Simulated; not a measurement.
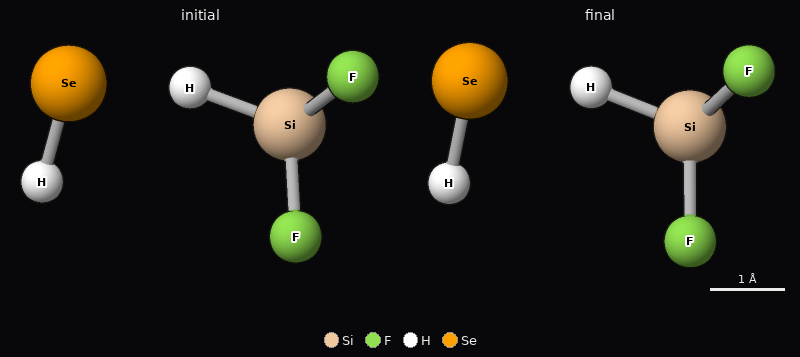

The structure of SiH₂SeF₂ before (left) and after (right) a constrained relaxation, at one scale.

A ball-and-stick model, seen face on.

The reaction that was planned forms Si1–H4, Si1–Se5 and breaks H4–Se5 (atoms numbered from 1 in input order).

These are results of RKS PBE0-D4/def2-SVP, not measurements. Set-up: held fixed: the distance between atoms 1 (Si) and 4 (H), the distance between atoms 1 (Si) and 5 (Se), the distance between atoms 4 (H) and 5 (Se), counting from 1; force threshold 0.04 eV/Å; at most 150 steps.

> What changed between the two?

An F atom moves most after the best rigid fit: 0.11 Å. Largest moves by element: F 0.11 Å, H 0.10 Å, Se 0.04 Å, Si 0.03 Å. Among the contacts that change: H–Se 1.437 → 1.474 Å, F–Si 1.590 → 1.611 Å. Among the angles between lasting bonds that change: F–Si–F 98.8° → 105.4°, F–Si–H 120.0° → 115.3°. The energy falls by 0.093 eV in 3 accepted moves (4 points after the start). The largest force component left free by the constraints goes from 0.91 to 0.028 eV/Å. The line search rejected the trial step at point 3 of the run, counted from 0. Cost: 7.5 s on 4 threads of Arm Neoverse V1, with other jobs on the host.
